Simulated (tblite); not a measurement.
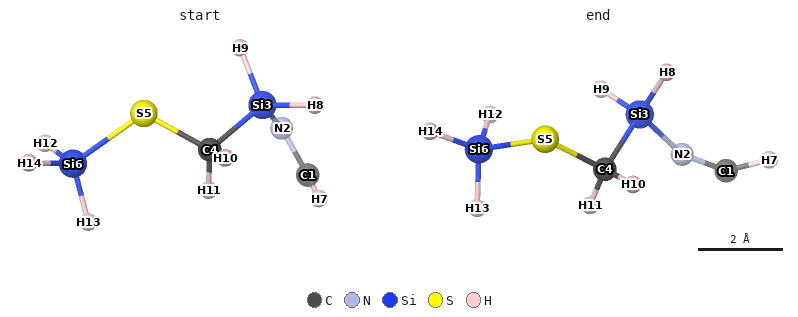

The structure of C2H8NSSi2 (multiplicity 2) before (left) and after (right) a relaxation, at one scale.

Style: ball-and-stick. Shown at a tilt.

Theory: GFN2-xTB geometry optimisation, gas phase in tblite. 

Q: Describe what moved and what it gained.

A: After 168 geometry steps the energy has fallen by 1.096 eV. The largest moves after the best rigid fit, 1.66 Å, are those of H7 and H9. Largest moves by element: H 1.66 Å, S 1.17 Å, N 0.78 Å, Si 0.58 Å, C 0.50 Å. Among the contacts that change: C1–N2 1.282 → 1.210 Å, Si3–C4 1.844 → 1.901 Å, C1–H7 1.123 → 1.081 Å, C4–S5 1.792 → 1.832 Å. Bond angles that change, for instance: C1–N2–Si3 118.3° → 155.6°, N2–C1–H7 118.6° → 132.2°, C4–S5–Si6 114.7° → 101.8°. Among other motions, groups turn about Si3–C4 by about 65°, N2–Si3 by about 50°, S5–Si6 by about 50°.

Cost: the GFN2-xTB geometry optimisation behind this (14 atoms in its input) took 1.1 s of wall time on one thread of Arm Neoverse V2, with a peak memory of 0.18 GiB. The host was shared with other jobs, which can slow a run.
